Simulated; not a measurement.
# VN/GaN/VN: conductance against the thickness of the layer, part 5 of 6

Wanted: T(E), the conductance and its decay constant for VN/GaN/VN. Both electrodes are VN rock salt(001); the barrier is GaN rock salt(001) (non-polar). In the first transport cell, after relaxation, the nearest pair of electrode and barrier is N–Ga at 2.12 Å, along the normal, at the lower face and N–Ga at 2.12 Å, along the normal, at the upper one. All share a net of side 3.019 Å, which strains the lower electrode by +3.6 % and the barrier by +0.0 %, against typed lattice constants near PBE's. The first steps treat the bulk electrodes alone.

PBE DFT, plane waves, PAW files (the session's first sound run).

So far, transmission at the Fermi level (a spin, zone mean): step 4 (transmission over a wide range of energy) 0.0340; step 5 (52 atoms, atomic planes in the barrier 2, gap between the …) 0.0893; step 6 (54 atoms, atomic planes in the barrier 3, gap between the …) 0.0349. Also channels of the lower lead: step 4 1.85.

The structure was built from a prototype and need not be the compound's stable phase.

## Step 7: Conductance, 56 atoms

Level of this step: PBE DFT, plane waves, PAW files; ballistic transmission by layer matching between semi-infinite leads.

System of this step: VN/GaN/VN. The cell holds 56 atoms: 28 N, 24 V and 4 Ga. Its edges and angles: a = 3.019 Å, b = 3.019 Å, c = 69.249 Å, α = 90.0°, β = 90.0°, γ = 90.0°. Regions: left electrode, 24 atoms (12 N and 12 V); barrier, 8 atoms (4 N and 4 Ga); right electrode, 24 atoms (12 N and 12 V). Vacuum lies along c.

Barrier layers are added or taken out in the middle, and the relaxed faces stay.

Contents of input.yaml:

```yaml
crystal:
  lattice:
    - [3.019, 0.0, 0.0]
    - [0.0, 3.019, 0.0]
    - [0.0, 0.0, 69.2494230713]
  atoms:
    - { symbol: "N", position: [0.5, 0.5, 0.1010838746] }
    - { symbol: V, position: [0.0, 0.0, 0.1010838746] }
    - { symbol: "N", position: [0.0, 0.0, 0.1303101208] }
    - { symbol: V, position: [0.5, 0.5, 0.1303101208] }
    - { symbol: "N", position: [0.5, 0.5, 0.159536367] }
    - { symbol: V, position: [0.0, 0.0, 0.159536367] }
    - { symbol: "N", position: [0.0, 0.0, 0.1887626132] }
    - { symbol: V, position: [0.5, 0.5, 0.1887626132] }
    - { symbol: "N", position: [0.5, 0.5, 0.2179888593] }
    - { symbol: V, position: [0.0, 0.0, 0.2179888593] }
    - { symbol: "N", position: [0.0, 0.0, 0.2472151055] }
    - { symbol: V, position: [0.5, 0.5, 0.2472151055] }
    - { symbol: "N", position: [0.5, 0.5, 0.2764413517] }
    - { symbol: V, position: [0.0, 0.0, 0.2764413517] }
    - { symbol: "N", position: [0.0, 0.0, 0.3056675978] }
    - { symbol: V, position: [0.5, 0.5, 0.3056675978] }
    - { symbol: "N", position: [0.5, 0.5, 0.334893844] }
    - { symbol: V, position: [0.0, 0.0, 0.334893844] }
    - { symbol: "N", position: [0.0, 0.0, 0.3641200902] }
    - { symbol: V, position: [0.5, 0.5, 0.3641200902] }
    - { symbol: "N", position: [0.5, 0.5, 0.3933463364] }
    - { symbol: V, position: [0.0, 0.0, 0.3933463364] }
    - { symbol: "N", position: [0.0, 0.0, 0.4232994184] }
    - { symbol: V, position: [0.5, 0.5, 0.4210630569] }
    - { symbol: "N", position: [0.5, 0.5, 0.4534565065] }
    - { symbol: Ga, position: [0.0, 0.0, 0.4539280062] }
    - { symbol: "N", position: [0.0, 0.0, 0.4846008438] }
    - { symbol: Ga, position: [0.5, 0.5, 0.4845128003] }
    - { symbol: "N", position: [0.5, 0.5, 0.5153991681] }
    - { symbol: Ga, position: [0.0, 0.0, 0.515487202] }
    - { symbol: "N", position: [0.0, 0.0, 0.5465434602] }
    - { symbol: Ga, position: [0.5, 0.5, 0.5460719865] }
    - { symbol: "N", position: [0.5, 0.5, 0.5767005764] }
    - { symbol: V, position: [0.0, 0.0, 0.578936959] }
    - { symbol: "N", position: [0.0, 0.0, 0.6066536636] }
    - { symbol: V, position: [0.5, 0.5, 0.6066536636] }
    - { symbol: "N", position: [0.5, 0.5, 0.6358799098] }
    - { symbol: V, position: [0.0, 0.0, 0.6358799098] }
    - { symbol: "N", position: [0.0, 0.0, 0.665106156] }
    - { symbol: V, position: [0.5, 0.5, 0.665106156] }
    - { symbol: "N", position: [0.5, 0.5, 0.6943324022] }
    - { symbol: V, position: [0.0, 0.0, 0.6943324022] }
    - { symbol: "N", position: [0.0, 0.0, 0.7235586483] }
    - { symbol: V, position: [0.5, 0.5, 0.7235586483] }
    - { symbol: "N", position: [0.5, 0.5, 0.7527848945] }
    - { symbol: V, position: [0.0, 0.0, 0.7527848945] }
    - { symbol: "N", position: [0.0, 0.0, 0.7820111407] }
    - { symbol: V, position: [0.5, 0.5, 0.7820111407] }
    - { symbol: "N", position: [0.5, 0.5, 0.8112373868] }
    - { symbol: V, position: [0.0, 0.0, 0.8112373868] }
    - { symbol: "N", position: [0.0, 0.0, 0.840463633] }
    - { symbol: V, position: [0.5, 0.5, 0.840463633] }
    - { symbol: "N", position: [0.5, 0.5, 0.8696898792] }
    - { symbol: V, position: [0.0, 0.0, 0.8696898792] }
    - { symbol: "N", position: [0.0, 0.0, 0.8989161254] }
    - { symbol: V, position: [0.5, 0.5, 0.8989161254] }
kpoints:
  mp_grid: { grid: [10, 10, 1] }
scf:
  occupations: { method: fermi_dirac, width: 0.1 }
  max_iter: 150
hamiltonian:
  xc: pbe
output:
  transmission:
    kmesh: [28, 28]
    e_range: [-0.26, 0.27]
    de: 0.0375
    leads: [[10, 12], [44, 46]]
```

Launch:

```console
$ dft run input.yaml --threads 4 --pin off --max-ram 10240MiB --backend cpu --events-out ev --progress --plain --runs-dir out
```

Numbers of over 12 decimals in the logs are rounded to 6 here.

What it wrote:

```text
[...]
Crystal: 56 atoms, lattice volume = 631.164 Å³
Basis set: ecut = 420 eV, 12143 PW (Γ)
Bands: 308, of which v1, the nominal top of the filled ones, is band 252 counted from 1 (251 counted from 0)
Symmetry: 16 space group operations
[...]
k-points: 21 of 100
[...]
channels       : 1.915816e0 a spin
[...]
slowest decay  : 0.0693 /Å at (0.3214, 0.1429)
[...]
filled         : 9.8 meV under the level at which it is neutral
    channels       : 1.915816e0 a spin
[...]
slowest decay  : 0.0683 /Å at (0.3214, 0.1429)
  junction   : crystal 0 to crystal 1, 17.43 to 50.42 Å
    transmission   : 1.751944e-2 a spin
[...]
resistance     : 8.0571e-2 Ω µm² beyond half of each lead's own
[key lines of the parts left out:]
SCF converged after 10 iterations
Free energy (F): -95824.778761 eV
Fermi energy:    13.289897 eV
```

Elapsed: 6.2 min, on 4 threads of Arm Neoverse V2, shared host; peak memory 5.6 GiB.

G = 1.2e13 S/m² (1/G = 0.0812 Ω µm²), 0.41 times the step before of this kind. The largest error estimate is 134 %, from the leads' potential steps. In the worse lead the potential repeats within 4.8 meV, which the program lets pass, though it still puts 134 % of error on the junction's conductance through them.

## Step 8: Conductance, atomic planes in the barrier 5, gap between the electrodes 12.92 Å

System of this step: VN/GaN/VN. The cell holds 58 atoms: 29 N, 24 V and 5 Ga. Cell: a = 3.019 Å, b = 3.019 Å, c = 71.388 Å, α = 90.0°, β = 90.0°, γ = 90.0°. Regions: left electrode, 24 atoms (12 N and 12 V); barrier, 10 atoms (5 N and 5 Ga); right electrode, 24 atoms (12 N and 12 V). Vacuum lies along c.

Barrier layers are added or taken out in the middle, and the relaxed faces stay.

Contents of input.yaml:

```yaml
crystal:
  lattice:
    - [3.019, 0.0, 0.0]
    - [0.0, 3.019, 0.0]
    - [0.0, 0.0, 71.3882858885]
  atoms:
    - { symbol: "N", position: [0.5, 0.5, 0.098055303] }
    - { symbol: V, position: [0.0, 0.0, 0.098055303] }
    - { symbol: "N", position: [0.0, 0.0, 0.1264059022] }
    - { symbol: V, position: [0.5, 0.5, 0.1264059022] }
    - { symbol: "N", position: [0.5, 0.5, 0.1547565015] }
    - { symbol: V, position: [0.0, 0.0, 0.1547565015] }
    - { symbol: "N", position: [0.0, 0.0, 0.1831071008] }
    - { symbol: V, position: [0.5, 0.5, 0.1831071008] }
    - { symbol: "N", position: [0.5, 0.5, 0.2114577] }
    - { symbol: V, position: [0.0, 0.0, 0.2114577] }
    - { symbol: "N", position: [0.0, 0.0, 0.2398082993] }
    - { symbol: V, position: [0.5, 0.5, 0.2398082993] }
    - { symbol: "N", position: [0.5, 0.5, 0.2681588986] }
    - { symbol: V, position: [0.0, 0.0, 0.2681588986] }
    - { symbol: "N", position: [0.0, 0.0, 0.2965094979] }
    - { symbol: V, position: [0.5, 0.5, 0.2965094979] }
    - { symbol: "N", position: [0.5, 0.5, 0.3248600971] }
    - { symbol: V, position: [0.0, 0.0, 0.3248600971] }
    - { symbol: "N", position: [0.0, 0.0, 0.3532106964] }
    - { symbol: V, position: [0.5, 0.5, 0.3532106964] }
    - { symbol: "N", position: [0.5, 0.5, 0.3815612957] }
    - { symbol: V, position: [0.0, 0.0, 0.3815612957] }
    - { symbol: "N", position: [0.0, 0.0, 0.4106169541] }
    - { symbol: V, position: [0.5, 0.5, 0.4084475962] }
    - { symbol: "N", position: [0.5, 0.5, 0.4398705064] }
    - { symbol: Ga, position: [0.0, 0.0, 0.4403278795] }
    - { symbol: "N", position: [0.0, 0.0, 0.4700817289] }
    - { symbol: Ga, position: [0.5, 0.5, 0.4699963232] }
    - { symbol: "N", position: [0.5, 0.5, 0.5000427063] }
    - { symbol: Ga, position: [0.0, 0.0, 0.4999573006] }
    - { symbol: "N", position: [0.0, 0.0, 0.5299182826] }
    - { symbol: Ga, position: [0.5, 0.5, 0.530003679] }
    - { symbol: "N", position: [0.5, 0.5, 0.5601294613] }
    - { symbol: Ga, position: [0.0, 0.0, 0.5596721134] }
    - { symbol: "N", position: [0.0, 0.0, 0.5893830409] }
    - { symbol: V, position: [0.5, 0.5, 0.5915524193] }
    - { symbol: "N", position: [0.5, 0.5, 0.6184387043] }
    - { symbol: V, position: [0.0, 0.0, 0.6184387043] }
    - { symbol: "N", position: [0.0, 0.0, 0.6467893036] }
    - { symbol: V, position: [0.5, 0.5, 0.6467893036] }
    - { symbol: "N", position: [0.5, 0.5, 0.6751399029] }
    - { symbol: V, position: [0.0, 0.0, 0.6751399029] }
    - { symbol: "N", position: [0.0, 0.0, 0.7034905021] }
    - { symbol: V, position: [0.5, 0.5, 0.7034905021] }
    - { symbol: "N", position: [0.5, 0.5, 0.7318411014] }
    - { symbol: V, position: [0.0, 0.0, 0.7318411014] }
    - { symbol: "N", position: [0.0, 0.0, 0.7601917007] }
    - { symbol: V, position: [0.5, 0.5, 0.7601917007] }
    - { symbol: "N", position: [0.5, 0.5, 0.7885423] }
    - { symbol: V, position: [0.0, 0.0, 0.7885423] }
    - { symbol: "N", position: [0.0, 0.0, 0.8168928992] }
    - { symbol: V, position: [0.5, 0.5, 0.8168928992] }
    - { symbol: "N", position: [0.5, 0.5, 0.8452434985] }
    - { symbol: V, position: [0.0, 0.0, 0.8452434985] }
    - { symbol: "N", position: [0.0, 0.0, 0.8735940978] }
    - { symbol: V, position: [0.5, 0.5, 0.8735940978] }
    - { symbol: "N", position: [0.5, 0.5, 0.901944697] }
    - { symbol: V, position: [0.0, 0.0, 0.901944697] }
kpoints:
  mp_grid: { grid: [10, 10, 1] }
scf:
  occupations: { method: fermi_dirac, width: 0.1 }
  max_iter: 150
hamiltonian:
  xc: pbe
output:
  transmission:
    kmesh: [28, 28]
    e_range: [-0.26, 0.27]
    de: 0.0375
    leads: [[10, 12], [46, 48]]
```

What it wrote:

```text
[...]
Crystal: 58 atoms, lattice volume = 650.659 Å³
Basis set: ecut = 420 eV, 12487 PW (Γ)
Bands: 319, of which v1, the nominal top of the filled ones, is band 261 counted from 1 (260 counted from 0)
Symmetry: 8 space group operations
[...]
k-points: 21 of 100
[...]
channels       : 1.915816e0 a spin
[...]
slowest decay  : 0.0697 /Å at (0.3214, 0.1429)
[...]
filled         : 10.4 meV under the level at which it is neutral
    channels       : 1.915816e0 a spin
[...]
slowest decay  : 0.0676 /Å at (0.3214, 0.1429)
  junction   : crystal 0 to crystal 1, 17.43 to 52.56 Å
    transmission   : 1.002692e-2 a spin
[...]
resistance     : 1.2222e-1 Ω µm² beyond half of each lead's own
[key lines of the parts left out:]
SCF converged after 11 iterations
Free energy (F): -99991.747750 eV
Fermi energy:    13.295570 eV
```

It took 9.1 min on 4 threads; peak memory 5.7 GiB.

G = 8.1e12 S/m² (1/G = 0.123 Ω µm²), 0.66 times the step before of this kind, a change inside the error estimates. The largest error estimate is 232 %, from the leads' potential steps. In the worse lead the potential repeats within 4.5 meV, which the program lets pass, though it still puts 232 % of error on the junction's conductance through them.

## Step 9: Conductance, atomic planes in the barrier 6, gap between the electrodes 15.06 Å

System of this step: VN/GaN/VN. The cell holds 60 atoms: 30 N, 24 V and 6 Ga. Cell: a = 3.019 Å, b = 3.019 Å, c = 73.527 Å, α = 90.0°, β = 90.0°, γ = 90.0°. Regions: left electrode, 24 atoms (12 N and 12 V); barrier, 12 atoms (6 N and 6 Ga); right electrode, 24 atoms (12 N and 12 V). Vacuum lies along c.

Barrier layers are added or taken out in the middle, and the relaxed faces stay.

Contents of input.yaml:

```yaml
crystal:
  lattice:
    - [3.019, 0.0, 0.0]
    - [0.0, 3.019, 0.0]
    - [0.0, 0.0, 73.5271487057]
  atoms:
    - { symbol: "N", position: [0.5, 0.5, 0.0952029301] }
    - { symbol: V, position: [0.0, 0.0, 0.0952029301] }
    - { symbol: "N", position: [0.0, 0.0, 0.1227288266] }
    - { symbol: V, position: [0.5, 0.5, 0.1227288266] }
    - { symbol: "N", position: [0.5, 0.5, 0.1502547231] }
    - { symbol: V, position: [0.0, 0.0, 0.1502547231] }
    - { symbol: "N", position: [0.0, 0.0, 0.1777806197] }
    - { symbol: V, position: [0.5, 0.5, 0.1777806197] }
    - { symbol: "N", position: [0.5, 0.5, 0.2053065162] }
    - { symbol: V, position: [0.0, 0.0, 0.2053065162] }
    - { symbol: "N", position: [0.0, 0.0, 0.2328324127] }
    - { symbol: V, position: [0.5, 0.5, 0.2328324127] }
    - { symbol: "N", position: [0.5, 0.5, 0.2603583092] }
    - { symbol: V, position: [0.0, 0.0, 0.2603583092] }
    - { symbol: "N", position: [0.0, 0.0, 0.2878842057] }
    - { symbol: V, position: [0.5, 0.5, 0.2878842057] }
    - { symbol: "N", position: [0.5, 0.5, 0.3154101022] }
    - { symbol: V, position: [0.0, 0.0, 0.3154101022] }
    - { symbol: "N", position: [0.0, 0.0, 0.3429359987] }
    - { symbol: V, position: [0.5, 0.5, 0.3429359987] }
    - { symbol: "N", position: [0.5, 0.5, 0.3704618952] }
    - { symbol: V, position: [0.0, 0.0, 0.3704618952] }
    - { symbol: "N", position: [0.0, 0.0, 0.3986723411] }
    - { symbol: V, position: [0.5, 0.5, 0.3965660886] }
    - { symbol: "N", position: [0.5, 0.5, 0.4270749242] }
    - { symbol: Ga, position: [0.0, 0.0, 0.4275189926] }
    - { symbol: "N", position: [0.0, 0.0, 0.4564073196] }
    - { symbol: Ga, position: [0.5, 0.5, 0.4563243983] }
    - { symbol: "N", position: [0.5, 0.5, 0.4854967492] }
    - { symbol: Ga, position: [0.0, 0.0, 0.4854138279] }
    - { symbol: "N", position: [0.0, 0.0, 0.5145861788] }
    - { symbol: Ga, position: [0.5, 0.5, 0.5145032575] }
    - { symbol: "N", position: [0.5, 0.5, 0.5435926916] }
    - { symbol: Ga, position: [0.0, 0.0, 0.5436756039] }
    - { symbol: "N", position: [0.0, 0.0, 0.5729250444] }
    - { symbol: Ga, position: [0.5, 0.5, 0.5724810005] }
    - { symbol: "N", position: [0.5, 0.5, 0.601327654] }
    - { symbol: V, position: [0.0, 0.0, 0.6034339264] }
    - { symbol: "N", position: [0.0, 0.0, 0.6295381048] }
    - { symbol: V, position: [0.5, 0.5, 0.6295381048] }
    - { symbol: "N", position: [0.5, 0.5, 0.6570640013] }
    - { symbol: V, position: [0.0, 0.0, 0.6570640013] }
    - { symbol: "N", position: [0.0, 0.0, 0.6845898978] }
    - { symbol: V, position: [0.5, 0.5, 0.6845898978] }
    - { symbol: "N", position: [0.5, 0.5, 0.7121157943] }
    - { symbol: V, position: [0.0, 0.0, 0.7121157943] }
    - { symbol: "N", position: [0.0, 0.0, 0.7396416908] }
    - { symbol: V, position: [0.5, 0.5, 0.7396416908] }
    - { symbol: "N", position: [0.5, 0.5, 0.7671675873] }
    - { symbol: V, position: [0.0, 0.0, 0.7671675873] }
    - { symbol: "N", position: [0.0, 0.0, 0.7946934838] }
    - { symbol: V, position: [0.5, 0.5, 0.7946934838] }
    - { symbol: "N", position: [0.5, 0.5, 0.8222193803] }
    - { symbol: V, position: [0.0, 0.0, 0.8222193803] }
    - { symbol: "N", position: [0.0, 0.0, 0.8497452769] }
    - { symbol: V, position: [0.5, 0.5, 0.8497452769] }
    - { symbol: "N", position: [0.5, 0.5, 0.8772711734] }
    - { symbol: V, position: [0.0, 0.0, 0.8772711734] }
    - { symbol: "N", position: [0.0, 0.0, 0.9047970699] }
    - { symbol: V, position: [0.5, 0.5, 0.9047970699] }
kpoints:
  mp_grid: { grid: [10, 10, 1] }
scf:
  occupations: { method: fermi_dirac, width: 0.1 }
  max_iter: 150
hamiltonian:
  xc: pbe
output:
  transmission:
    kmesh: [28, 28]
    e_range: [-0.26, 0.27]
    de: 0.0375
    leads: [[10, 12], [48, 50]]
```

What it wrote:

```text
[...]
Crystal: 60 atoms, lattice volume = 670.153 Å³
Basis set: ecut = 420 eV, 12869 PW (Γ)
Bands: 330, of which v1, the nominal top of the filled ones, is band 270 counted from 1 (269 counted from 0)
Symmetry: 8 space group operations
[...]
k-points: 21 of 100
[...]
channels       : 1.915816e0 a spin
[...]
slowest decay  : 0.0693 /Å at (0.3214, 0.1429)
[...]
filled         : 9.9 meV under the level at which it is neutral
    channels       : 1.915816e0 a spin
[...]
slowest decay  : 0.0683 /Å at (0.3214, 0.1429)
  junction   : crystal 0 to crystal 1, 17.43 to 54.70 Å
    transmission   : 6.030394e-3 a spin
[...]
resistance     : 2.3141e-1 Ω µm² beyond half of each lead's own
[key lines of the parts left out:]
SCF converged after 11 iterations
Free energy (F): -104158.714839 eV
Fermi energy:    13.299373 eV
```

Elapsed: 10 min, on 4 threads; peak memory 6 GiB; 37 min of CPU time.

G = 4.3e12 S/m² (1/G = 0.232 Ω µm²), 0.53 times the step before of this kind, a change inside the error estimates. The largest error estimate is 84 %, from the mesh across the current. In the worse lead the potential repeats within 4.8 meV, which the program lets pass, though it still puts 30 % of error on the junction's conductance through them.

## Step 10: Side by side

Times are for 4 threads of Arm Neoverse V2, shared host. Results by setting:

```
no.  gap between the electrodes (Å)  junction conductance (S/m²)  resistance-area product beyond the leads (Ω um²)     time  memory (GiB)
  1                             6.5                      7.35e13                                           0.01300  5.5 min           5.0
  2                            8.64                      3.04e13                                           0.03229  7.7 min           5.1
  3                           10.78                      1.23e13                                           0.08057  6.2 min           5.6
  4                           12.92                      8.14e12                                            0.1222  9.1 min           5.7
  5                           15.06                      4.31e12                                            0.2314   10 min           6.0
```

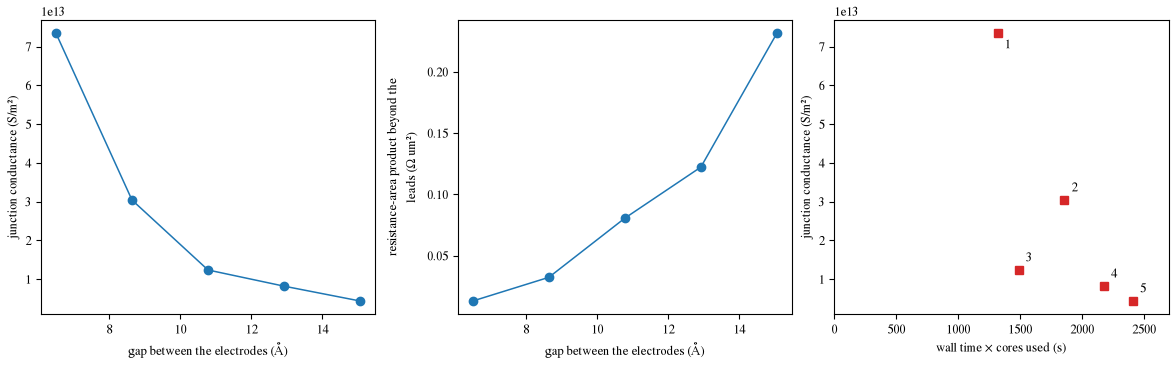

The series as plots; the last panel sets the first result against cost, with the runs numbered as in the table.

The runs together. Table of transmission, zone mean by energy, zero at the Fermi level:

| energy (eV) | 6.5 | 8.64 | 10.78 | 12.92 | 15.06 |
| --- | --- | --- | --- | --- | --- |
| -0.260 | 0.0777 | 0.0178 | 0.00731 | 0.00247 | 0.00106 |
| -0.223 | 0.0910 | 0.0262 | 0.0124 | 0.00697 | 0.00134 |
| -0.185 | 0.0784 | 0.0252 | 0.00898 | 0.00522 | 0.00278 |
| -0.147 | 0.0774 | 0.0276 | 0.0111 | 0.00375 | 0.00244 |
| -0.110 | 0.0787 | 0.0235 | 0.00918 | 0.00678 | 0.00145 |
| -0.072 | 0.0960 | 0.0302 | 0.0115 | 0.00900 | 0.00577 |
| -0.035 | 0.0805 | 0.0341 | 0.0101 | 0.0123 | 0.00266 |
| 0.003 | 0.0893 | 0.0349 | 0.0175 | 0.0100 | 0.00603 |
| 0.040 | 0.0950 | 0.0389 | 0.0157 | 0.00745 | 0.00390 |
| 0.077 | 0.0855 | 0.0320 | 0.0132 | 0.00952 | 0.00757 |
| 0.115 | 0.101 | 0.0424 | 0.0190 | 0.0169 | 0.0137 |
| 0.152 | 0.0946 | 0.0542 | 0.0139 | 0.0219 | 0.0140 |
| 0.190 | 0.0831 | 0.0455 | 0.0190 | 0.0108 | 0.0106 |
| 0.228 | 0.0912 | 0.0500 | 0.0181 | 0.0156 | 0.0113 |
| 0.265 | 0.116 | 0.0601 | 0.0380 | 0.0174 | 0.0133 |

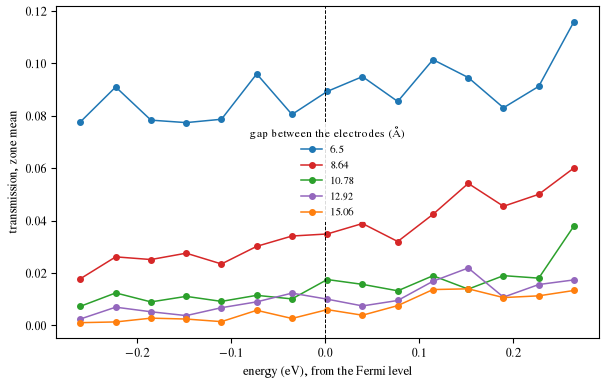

Transmission, zone mean against energy.

## Step 11: Fit against thickness

This step: Fit of the logarithm of the conductance against the barrier's thickness, from PBE DFT, plane waves, PAW files.

No new run: the logarithm is fitted against the thickness.

This step gave:

```yaml
decay_constant_of_the_conductance: 0.33 Å⁻¹
r_m_s_misfit_of_ln_g: 0.14
```

From the end points alone, β = ln(7.35e+13 / 4.31e+12) / 8.56 Å = 2.84 / 8.56 Å = 0.33 Å⁻¹. One end point carries an error estimate of 84 %; a factor of 1.8 on it would move β by 0.07 Å⁻¹.

[end of part 5 of 6]

[Logs are printed without paths, hosts, clocks, repeated set-up lines and the standing remarks that a program may print on its own settings, such as how far it seeks lower states.]

[Hosts, paths, dates, database ids (printed as entryN), source tags and the programs' standing remarks are cut or masked in the printed files.]
